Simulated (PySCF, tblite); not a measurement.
# C3HF2N: dynamics, then NMR shifts and electronic excitations on frames

Aim: move C3HF2N (`N#C/C(F)=C\F`) away from its starting geometry and see how NMR shifts and electronic excitations follow the geometry.

The runs use tblite 0.8.0 and PySCF 2.14.0, with density-fitted response routines of our own; the level of theory stands in each step. All values are computed, except where a source is named. Atoms are numbered from 0 throughout.

### Step 1. Starting geometry

7 atoms, charge 0, multiplicity 1; geometry from: GFN2-xTB.

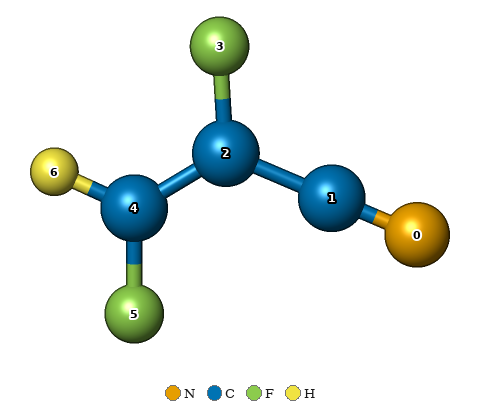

As it starts; nitrogen amber, carbon blue, fluorine green, hydrogen yellow, atoms numbered.

### Step 2. A short Langevin run with GFN2-xTB

The job: settings as JSON, then the geometry in Å.

```
{"job": {"kind": "md", "xc": "GFN2-xTB", "basis": "xTB", "temperature": 300, "steps": 2000, "every": 50, "frames": 5}, "charge": 0, "multiplicity": 1}
N      2.475469    -0.536671     0.002730
C      1.421476    -0.091799     0.001096
C      0.113984     0.457828    -0.001356
F      0.037483     1.798518     0.003623
C     -1.019729    -0.247512    -0.008672
F     -1.020465    -1.572497    -0.013810
H     -2.004884     0.197037    -0.010689
```

With the program's defaults for keys left out, this is: GFN2-xTB Langevin dynamics, gas phase.

Started as:

```console
> OMP_NUM_THREADS=1 python probes_run.py task.json out
```

The driver reads the jobs from task.json and runs them one after another.

Output:

```text
t/fs     T/K      E/eV
    0.0   242.7   -523.28534
   25.0   166.0   -523.11003
   50.0   305.0   -523.14513
   75.0   174.6   -523.04588
  100.0   219.1   -523.12239
  125.0   317.5   -523.16319
  150.0   313.1   -523.12489
  175.0   291.6   -523.06815
  200.0   205.4   -523.08186
  225.0   176.6   -523.14592
  250.0   156.7   -523.12729
  275.0   229.9   -523.17792
  300.0   310.9   -523.22602
  325.0   151.6   -523.07472
  350.0   248.6   -523.13399
  375.0   242.2   -523.12832
  400.0   263.1   -523.03126
  425.0   295.6   -523.10188
  450.0   338.1   -523.11432
  475.0   210.7   -523.08309
  500.0   227.6   -523.08224
  525.0   357.8   -523.08415
  550.0   346.2   -523.06016
  575.0   452.8   -522.97629
  600.0   334.4   -523.08636
  625.0   322.6   -523.11933
  650.0   295.4   -523.06581
  675.0   195.1   -523.00088
  700.0   303.7   -523.12482
  725.0   339.4   -523.17837
  750.0   279.9   -523.06026
  775.0   396.9   -523.11955
  800.0   356.4   -522.99207
  825.0   253.8   -522.97046
  850.0   214.9   -522.95887
  875.0   368.4   -522.95362
  900.0   555.6   -523.12873
  925.0   424.9   -522.95736
  950.0   243.7   -522.85793
  975.0   272.2   -522.94246
 1000.0   513.1   -523.17374
```

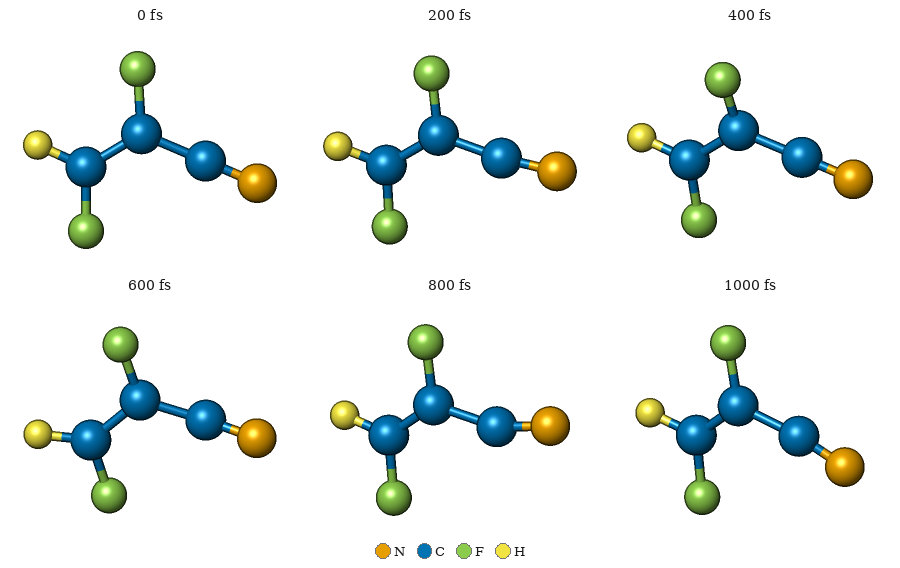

Frames of the run.

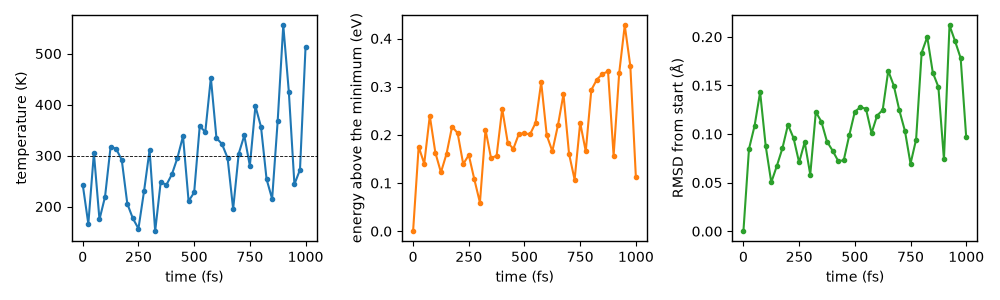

Temperature, potential energy and distance from the start.

Positions (Å) and forces (eV/Å) at 1000 fs:

```xyz
7

N     0.987   -0.907    1.038    1.549   -0.697    0.491
C     0.039   -0.309    0.885   -1.720    0.739   -0.614
C    -1.227    0.231    0.492    1.374    0.289    0.342
F    -1.422    1.552    0.608   -0.064   -0.104    0.166
C    -2.124   -0.508   -0.126   -1.237   -1.079   -0.447
F    -2.021   -1.830   -0.355    0.144    0.860    0.266
H    -3.087   -0.107   -0.410   -0.047   -0.009   -0.204
```

### Step 3. Nuclear shieldings: 250 fs, PBE0/pcSseg-1

The job: settings as JSON, then the geometry in Å.

```
{"job": {"kind": "nmr", "xc": "PBE0", "basis": "pcSseg-1", "pop": false}, "charge": 0, "multiplicity": 1}
N      2.028200    -0.606700     0.570700
C      1.011700    -0.137200     0.413900
C     -0.345100     0.234800     0.111100
F     -0.544000     1.562400     0.290700
C     -1.378400    -0.498700    -0.341900
F     -1.331600    -1.835000    -0.480000
H     -2.365800    -0.034900    -0.358900
```

Level: GIAO PBE0/pcSseg-1 NMR shielding, non-relativistic, gas phase.

Output:

```text
coarse grid: 7112 points
cycle   1  E = -368.7141698120  dE =  9.480e-01  |g| = 6.974e-01  |ddm| = 2.579e+00
cycle   2  E = -368.4332396338  dE =  2.809e-01  |g| = 1.370e+00  |ddm| = 1.488e+00
cycle   3  E = -368.8027535668  dE = -3.695e-01  |g| = 1.745e-01  |ddm| = 1.062e+00
cycle   4  E = -368.8074363480  dE = -4.683e-03  |g| = 8.602e-02  |ddm| = 1.523e-01
cycle   5  E = -368.8088337312  dE = -1.397e-03  |g| = 9.542e-03  |ddm| = 5.848e-02
cycle   6  E = -368.8088444658  dE = -1.073e-05  |g| = 5.289e-03  |ddm| = 9.358e-03
cycle   7  E = -368.8088510185  dE = -6.553e-06  |g| = 1.137e-03  |ddm| = 4.638e-03
final grid: 73200 points
cycle   8  E = -368.8567697939  dE = -2.455e-05  |g| = 5.543e-03  |ddm| = 2.074e-02
cycle   9  E = -368.8567626078  dE =  7.186e-06  |g| = 8.564e-03  |ddm| = 9.908e-03
cycle  10  E = -368.8567761790  dE = -1.357e-05  |g| = 7.485e-04  |ddm| = 5.877e-03
cycle  11  E = -368.8567762885  dE = -1.094e-07  |g| = 2.968e-04  |ddm| = 8.263e-04
cycle  12  E = -368.8567763074  dE = -1.893e-08  |g| = 1.106e-04  |ddm| = 3.193e-04
cycle  13  E = -368.8567763097  dE = -2.342e-09  |g| = 1.618e-05  |ddm| = 8.730e-05
cycle  14  E = -368.8567763097  dE = -1.535e-11  |g| = 1.375e-05  |ddm| = 1.684e-05
converged SCF energy = -368.8567763097

GIAO shielding tensors (ppm)
atom      isotropic    diamagn.    paramagn.     s11        s22        s33       span
  0 N      -73.990     339.131    -413.121   -240.064   -196.459    214.552    454.617
  1 C       75.663     261.121    -185.458    -35.070    -31.045    293.104    328.174
  2 C       43.555     249.684    -206.129    -27.226     64.637     93.253    120.479
  3 F      341.630     472.097    -130.467    299.733    360.318    364.839     65.106
  4 C       19.057     247.591    -228.533    -74.273     47.137     84.308    158.580
  5 F      322.641     470.744    -148.103    242.391    283.310    442.221    199.829
  6 H       23.256      26.890      -3.633     21.190     22.020     26.559      5.369
```

It took 12 s on 1 thread of Intel Xeon at 2.50GHz, shared host; peak memory 0.46 GiB.

Shifts follow as δ = σ(reference) − σ, with reference shieldings (ppm) from runs at the same level and on the same kind of geometry: 1H TMS 31.72, 13C TMS 186.9, 19F CFCl3 170.9, 15N NH3 267.7. The references are single molecules in the gas phase, so shifts against H2O, NH3, PH3, H3PO4 or CFCl3 are not on the usual liquid scales and can be off by tens of ppm. Each atom is listed at this fixed geometry, with no averaging over motion; a spectrum would average atoms that exchange fast.

```tsv
atoms	environment	σ (ppm)	δ (ppm)
C4	alkene CH bonded to F	19.1	167.9
C2	fully substituted alkene carbon bonded to F	43.6	143.4
C1	nitrile carbon	75.7	111.3
H6	hydrogen on an alkene CH bonded to F	23.26	8.46
N0	nitrile nitrogen	-74.0	341.7
F5	vinylic fluorine	322.6	-151.7
F3	vinylic fluorine	341.6	-170.7
```

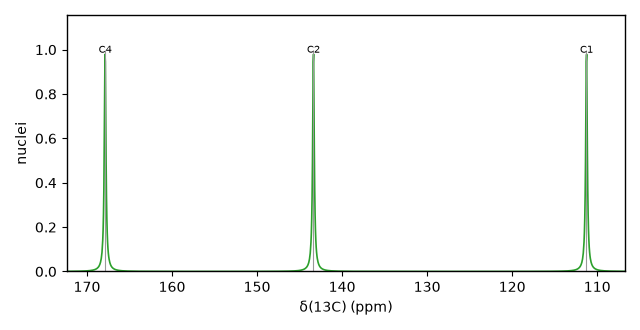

13C lines at the computed shifts, without couplings. Lines are broadened to a width of 0.23 ppm (Lorentzian).

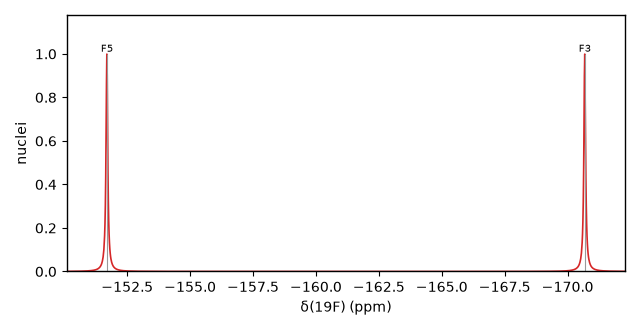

19F lines at the computed shifts, without couplings. Lines are broadened to a width of 0.08 ppm (Lorentzian).

### Step 4. TDDFT and polarisability: 250 fs, PBE0/def2-SVPD

Settings changed since step 3:

```diff
@@ -1,2 +1,2 @@
-{"job": {"kind": "nmr", "xc": "PBE0", "basis": "pcSseg-1", "pop": false}, "charge": 0, "multiplicity": 1}
+{"job": {"kind": "uv", "xc": "PBE0", "basis": "def2-SVPD", "nstates": 5, "ntriplets": 0}, "charge": 0, "multiplicity": 1}
 N      2.028200    -0.606700     0.570700
```

Level: TDDFT PBE0/def2-SVPD, vertical, gas phase, core orbitals frozen in the response.

Output:

```text
coarse grid: 7112 points
cycle   1  E = -368.4950718815  dE =  9.084e-01  |g| = 6.497e-01  |ddm| = 3.686e+00
cycle   2  E = -368.2318233025  dE =  2.632e-01  |g| = 1.292e+00  |ddm| = 1.971e+00
cycle   3  E = -368.5769277600  dE = -3.451e-01  |g| = 1.647e-01  |ddm| = 1.499e+00
cycle   4  E = -368.5813050894  dE = -4.377e-03  |g| = 7.952e-02  |ddm| = 2.140e-01
cycle   5  E = -368.5825346174  dE = -1.230e-03  |g| = 9.901e-03  |ddm| = 8.071e-02
cycle   6  E = -368.5825475803  dE = -1.296e-05  |g| = 5.021e-03  |ddm| = 1.491e-02
cycle   7  E = -368.5825535315  dE = -5.951e-06  |g| = 1.259e-03  |ddm| = 6.937e-03
final grid: 73200 points
cycle   8  E = -368.6309218225  dE = -1.696e-05  |g| = 5.872e-03  |ddm| = 4.479e-02
cycle   9  E = -368.6309127242  dE =  9.098e-06  |g| = 9.147e-03  |ddm| = 1.396e-02
cycle  10  E = -368.6309290858  dE = -1.636e-05  |g| = 7.542e-04  |ddm| = 8.235e-03
cycle  11  E = -368.6309292131  dE = -1.274e-07  |g| = 2.831e-04  |ddm| = 1.290e-03
cycle  12  E = -368.6309292309  dE = -1.775e-08  |g| = 8.182e-05  |ddm| = 3.674e-04
cycle  13  E = -368.6309292322  dE = -1.329e-09  |g| = 1.955e-05  |ddm| = 9.091e-05
cycle  14  E = -368.6309292322  dE = -2.808e-11  |g| = 1.631e-05  |ddm| = 3.953e-05
converged SCF energy = -368.6309292322

Static polarisability (au): isotropic 42.865, principal 27.618 40.104 60.874

Singlet excitations
state   eV       nm        f      main configurations
  1   5.8365    212.4   0.00296   H->L+1 0.97
  2   6.2150    199.5   0.33646   H->L 0.92
  3   6.9185    179.2   0.00076   H-1->L 0.92
  4   7.5747    163.7   0.01030   H-2->L 0.89
  5   7.7170    160.7   0.01950   H-3->L 0.68, H-1->L+1 0.25
```

Run time: 18 s. Hardware: 1 thread of Intel Xeon at 2.50GHz, shared host; peak memory 0.57 GiB.

Frontier orbitals and where they lie:

```tsv
orbital	eV	atoms
HOMO−3	-11.30	N0 40 %, C1 38 %, F3 10 %
HOMO−2	-11.15	N0 73 %, C1 19 %
HOMO−1	-10.84	N0 53 %, C1 38 %, F3 6 %
HOMO	-8.54	C4 27 %, C2 26 %, F5 13 %
LUMO	-2.09	C4 31 %, C2 22 %, N0 17 %
LUMO+1	-0.90	N0 28 %, C1 25 %, C2 16 %
LUMO+2	0.60	C4 37 %, C1 18 %, C2 15 %
```

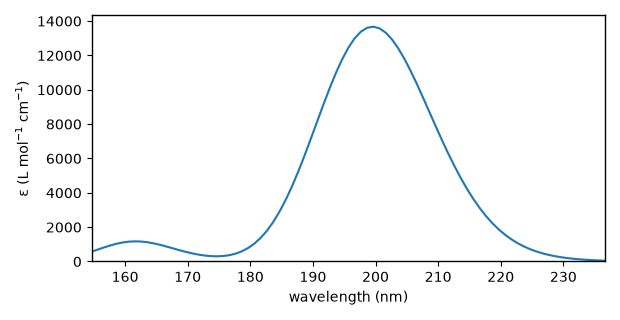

Absorption spectrum: each of the 5 states is a Gaussian band of 0.4 eV half-width at 1/e. Beyond the last state computed it falls off for lack of states.

Ground-state properties from the same run:

```tsv
property	computed
dipole moment (D)	3.29
polarisability (Å³)	6.35
HOMO–LUMO gap (eV)	6.45
−ε(HOMO) (eV)	8.54
```

### Step 5. Nuclear shieldings: 425 fs, PBE0/pcSseg-1

The job: settings as JSON, then the geometry in Å.

```
{"job": {"kind": "nmr", "xc": "PBE0", "basis": "pcSseg-1", "pop": false}, "charge": 0, "multiplicity": 1}
N      1.725500    -0.804000     0.406600
C      0.613000    -0.562900     0.327700
C     -0.738500    -0.087500     0.177800
F     -0.941000     1.111100     0.661600
C     -1.722800    -0.778000    -0.390500
F     -1.631200    -2.097300    -0.771100
H     -2.796600    -0.541400    -0.444000
```

Method: GIAO PBE0/pcSseg-1 NMR shielding, non-relativistic, gas phase.

Output:

```text
coarse grid: 7112 points
cycle   1  E = -368.7149892614  dE =  9.686e-01  |g| = 6.934e-01  |ddm| = 2.557e+00
cycle   2  E = -368.4232772708  dE =  2.917e-01  |g| = 1.387e+00  |ddm| = 1.499e+00
cycle   3  E = -368.8022305727  dE = -3.790e-01  |g| = 1.782e-01  |ddm| = 1.063e+00
cycle   4  E = -368.8071385746  dE = -4.908e-03  |g| = 8.573e-02  |ddm| = 1.513e-01
cycle   5  E = -368.8085196225  dE = -1.381e-03  |g| = 1.077e-02  |ddm| = 5.784e-02
cycle   6  E = -368.8085346633  dE = -1.504e-05  |g| = 5.094e-03  |ddm| = 9.232e-03
cycle   7  E = -368.8085392438  dE = -4.581e-06  |g| = 8.100e-04  |ddm| = 3.314e-03
final grid: 73200 points
cycle   8  E = -368.8555876131  dE = -2.118e-05  |g| = 5.455e-03  |ddm| = 1.835e-02
cycle   9  E = -368.8555815873  dE =  6.026e-06  |g| = 8.317e-03  |ddm| = 9.486e-03
cycle  10  E = -368.8555936179  dE = -1.203e-05  |g| = 6.667e-04  |ddm| = 5.569e-03
cycle  11  E = -368.8555937007  dE = -8.288e-08  |g| = 1.866e-04  |ddm| = 6.576e-04
cycle  12  E = -368.8555937045  dE = -3.738e-09  |g| = 1.397e-04  |ddm| = 2.287e-04
cycle  13  E = -368.8555937086  dE = -4.084e-09  |g| = 3.679e-05  |ddm| = 1.009e-04
cycle  14  E = -368.8555937088  dE = -2.532e-10  |g| = 1.287e-05  |ddm| = 3.132e-05
converged SCF energy = -368.8555937088

GIAO shielding tensors (ppm)
atom      isotropic    diamagn.    paramagn.     s11        s22        s33       span
  0 N      -74.853     338.220    -413.073   -241.039   -201.315    217.795    458.833
  1 C       72.938     262.317    -189.379    -37.494    -37.158    293.468    330.962
  2 C       50.131     246.990    -196.859    -24.932     79.149     96.176    121.108
  3 F      354.376     471.926    -117.551    290.481    373.679    398.967    108.485
  4 C       18.333     244.519    -226.185    -55.915     26.334     84.581    140.496
  5 F      312.408     470.600    -158.192    226.854    294.033    416.337    189.482
  6 H       23.381      26.339      -2.958     21.021     22.469     26.652      5.632
```

It took 15 s on 1 thread of Intel Xeon at 2.50GHz, shared host; peak memory 0.48 GiB.

This run: δ C4 168.6, C2 136.8, C1 114.0, N0 342.6, H6 8.34 ppm.

### Step 6. TDDFT and polarisability: 425 fs, PBE0/def2-SVPD

Settings changed since step 5:

```diff
@@ -1,2 +1,2 @@
-{"job": {"kind": "nmr", "xc": "PBE0", "basis": "pcSseg-1", "pop": false}, "charge": 0, "multiplicity": 1}
+{"job": {"kind": "uv", "xc": "PBE0", "basis": "def2-SVPD", "nstates": 5, "ntriplets": 0}, "charge": 0, "multiplicity": 1}
 N      1.725500    -0.804000     0.406600
```

With the program's defaults for keys left out, this is: TDDFT PBE0/def2-SVPD, vertical, gas phase, core orbitals frozen in the response.

Output:

```text
coarse grid: 7112 points
cycle   1  E = -368.4960468392  dE =  9.290e-01  |g| = 6.458e-01  |ddm| = 3.703e+00
cycle   2  E = -368.2224263537  dE =  2.736e-01  |g| = 1.308e+00  |ddm| = 2.248e+00
cycle   3  E = -368.5766587325  dE = -3.542e-01  |g| = 1.675e-01  |ddm| = 1.763e+00
cycle   4  E = -368.5812160320  dE = -4.557e-03  |g| = 7.929e-02  |ddm| = 2.192e-01
cycle   5  E = -368.5824315506  dE = -1.216e-03  |g| = 1.085e-02  |ddm| = 8.480e-02
cycle   6  E = -368.5824480313  dE = -1.648e-05  |g| = 4.818e-03  |ddm| = 1.361e-02
cycle   7  E = -368.5824524379  dE = -4.407e-06  |g| = 8.672e-04  |ddm| = 5.774e-03
final grid: 73200 points
cycle   8  E = -368.6298443554  dE = -1.492e-05  |g| = 5.657e-03  |ddm| = 3.657e-02
cycle   9  E = -368.6298372513  dE =  7.104e-06  |g| = 8.649e-03  |ddm| = 1.255e-02
cycle  10  E = -368.6298509258  dE = -1.367e-05  |g| = 6.276e-04  |ddm| = 6.689e-03
cycle  11  E = -368.6298510116  dE = -8.575e-08  |g| = 1.393e-04  |ddm| = 1.031e-03
cycle  12  E = -368.6298510137  dE = -2.095e-09  |g| = 1.052e-04  |ddm| = 2.663e-04
cycle  13  E = -368.6298510161  dE = -2.429e-09  |g| = 2.993e-05  |ddm| = 1.319e-04
cycle  14  E = -368.6298510162  dE = -1.512e-10  |g| = 1.402e-05  |ddm| = 4.992e-05
converged SCF energy = -368.6298510162

Static polarisability (au): isotropic 42.897, principal 27.620 39.027 62.043

Singlet excitations
state   eV       nm        f      main configurations
  1   5.9379    208.8   0.00783   H->L+1 0.94
  2   6.3143    196.4   0.32309   H->L 0.88
  3   6.9142    179.3   0.00044   H-1->L 0.96
  4   7.6135    162.8   0.01116   H-2->L 0.93
  5   7.7599    159.8   0.03762   H-3->L 0.68, H-1->L+1 0.23
```

Wall time 17 s (1 thread of Intel Xeon at 2.50GHz, shared host); peak memory 0.57 GiB.

This run: HOMO -8.58 eV, LUMO -1.99 eV; lowest singlet 5.94 eV.

### Step 7. NMR shieldings: 625 fs, PBE0/pcSseg-1

The job: settings as JSON, then the geometry in Å.

```
{"job": {"kind": "nmr", "xc": "PBE0", "basis": "pcSseg-1", "pop": false}, "charge": 0, "multiplicity": 1}
N      1.376700    -0.554700    -0.034600
C      0.360600    -0.044400    -0.063800
C     -1.036300     0.272500    -0.201600
F     -1.451300     1.500300     0.175900
C     -1.975900    -0.640800    -0.420200
F     -1.664300    -1.880300    -0.736300
H     -3.033000    -0.566500    -0.412700
```

Level: GIAO PBE0/pcSseg-1 NMR shielding, non-relativistic, gas phase.

Output:

```text
coarse grid: 7112 points
cycle   1  E = -368.7174532992  dE =  1.021e+00  |g| = 6.888e-01  |ddm| = 2.570e+00
cycle   2  E = -368.4376781745  dE =  2.798e-01  |g| = 1.363e+00  |ddm| = 1.444e+00
cycle   3  E = -368.8019473332  dE = -3.643e-01  |g| = 1.840e-01  |ddm| = 1.034e+00
cycle   4  E = -368.8074855014  dE = -5.538e-03  |g| = 8.066e-02  |ddm| = 1.528e-01
cycle   5  E = -368.8087078058  dE = -1.222e-03  |g| = 7.639e-03  |ddm| = 5.465e-02
cycle   6  E = -368.8087165265  dE = -8.721e-06  |g| = 2.686e-03  |ddm| = 6.693e-03
final grid: 73200 points
cycle   7  E = -368.8563022097  dE = -2.420e-05  |g| = 6.322e-03  |ddm| = 1.924e-02
cycle   8  E = -368.8562939624  dE =  8.247e-06  |g| = 9.350e-03  |ddm| = 1.113e-02
cycle   9  E = -368.8563106241  dE = -1.666e-05  |g| = 1.048e-03  |ddm| = 6.678e-03
cycle  10  E = -368.8563107887  dE = -1.646e-07  |g| = 4.761e-04  |ddm| = 9.934e-04
cycle  11  E = -368.8563108317  dE = -4.301e-08  |g| = 1.620e-04  |ddm| = 3.778e-04
cycle  12  E = -368.8563108368  dE = -5.027e-09  |g| = 5.722e-05  |ddm| = 1.362e-04
cycle  13  E = -368.8563108375  dE = -6.808e-10  |g| = 1.167e-05  |ddm| = 5.148e-05
converged SCF energy = -368.8563108375

GIAO shielding tensors (ppm)
atom      isotropic    diamagn.    paramagn.     s11        s22        s33       span
  0 N      -82.944     339.001    -421.945   -261.972   -192.633    205.773    467.745
  1 C       74.963     261.081    -186.117    -36.368    -31.344    292.603    328.971
  2 C       48.926     248.685    -199.759    -22.903     77.375     92.305    115.208
  3 F      361.682     471.370    -109.688    317.839    379.811    387.396     69.557
  4 C       19.629     244.059    -224.430    -71.754     38.426     92.214    163.968
  5 F      312.389     471.974    -159.585    207.144    279.460    450.564    243.420
  6 H       23.832      27.507      -3.675     21.928     22.389     27.178      5.250
```

Run time: 13 s. Hardware: 1 thread of Intel Xeon at 2.50GHz, shared host; peak memory 0.48 GiB.

Key values: δ C4 167.3, C2 138.0, C1 112.0, N0 350.7, H6 7.89 ppm.

### Step 8. Ultraviolet spectrum: 625 fs, PBE0/def2-SVPD

Settings changed since step 7:

```diff
@@ -1,2 +1,2 @@
-{"job": {"kind": "nmr", "xc": "PBE0", "basis": "pcSseg-1", "pop": false}, "charge": 0, "multiplicity": 1}
+{"job": {"kind": "uv", "xc": "PBE0", "basis": "def2-SVPD", "nstates": 5, "ntriplets": 0}, "charge": 0, "multiplicity": 1}
 N      1.376700    -0.554700    -0.034600
```

With the program's defaults for keys left out, this is: TDDFT PBE0/def2-SVPD, vertical, gas phase, core orbitals frozen in the response.

Output:

```text
coarse grid: 7112 points
cycle   1  E = -368.4979471198  dE =  9.817e-01  |g| = 6.408e-01  |ddm| = 3.742e+00
cycle   2  E = -368.2358888324  dE =  2.621e-01  |g| = 1.285e+00  |ddm| = 2.183e+00
cycle   3  E = -368.5760583912  dE = -3.402e-01  |g| = 1.716e-01  |ddm| = 1.723e+00
cycle   4  E = -368.5810638058  dE = -5.005e-03  |g| = 7.482e-02  |ddm| = 2.206e-01
cycle   5  E = -368.5821474601  dE = -1.084e-03  |g| = 7.910e-03  |ddm| = 8.034e-02
cycle   6  E = -368.5821568157  dE = -9.356e-06  |g| = 2.874e-03  |ddm| = 1.187e-02
final grid: 73200 points
cycle   7  E = -368.6302393556  dE = -1.735e-05  |g| = 6.711e-03  |ddm| = 4.340e-02
cycle   8  E = -368.6302291338  dE =  1.022e-05  |g| = 9.959e-03  |ddm| = 2.003e-02
cycle   9  E = -368.6302490250  dE = -1.989e-05  |g| = 1.326e-03  |ddm| = 1.100e-02
cycle  10  E = -368.6302493330  dE = -3.080e-07  |g| = 5.301e-04  |ddm| = 1.820e-03
cycle  11  E = -368.6302493914  dE = -5.839e-08  |g| = 1.222e-04  |ddm| = 6.661e-04
cycle  12  E = -368.6302493943  dE = -2.923e-09  |g| = 5.053e-05  |ddm| = 2.146e-04
cycle  13  E = -368.6302493949  dE = -5.634e-10  |g| = 1.153e-05  |ddm| = 7.093e-05
converged SCF energy = -368.6302493949

Static polarisability (au): isotropic 41.789, principal 27.298 40.638 57.430

Singlet excitations
state   eV       nm        f      main configurations
  1   5.6421    219.7   0.00362   H->L+1 0.95
  2   6.2473    198.5   0.29417   H->L 0.89
  3   7.0271    176.4   0.00193   H-1->L 0.91
  4   7.7019    161.0   0.01577   H-2->L 0.83
  5   7.7442    160.1   0.01364   H-3->L 0.39, H->L+2 0.29, H-1->L+1 0.19
```

Wall time 17 s (1 thread of Intel Xeon at 2.50GHz, shared host); peak memory 0.57 GiB.

Key values: HOMO -8.45 eV, LUMO -1.92 eV; lowest singlet 5.64 eV.

(Continued in part 2 of 2.)
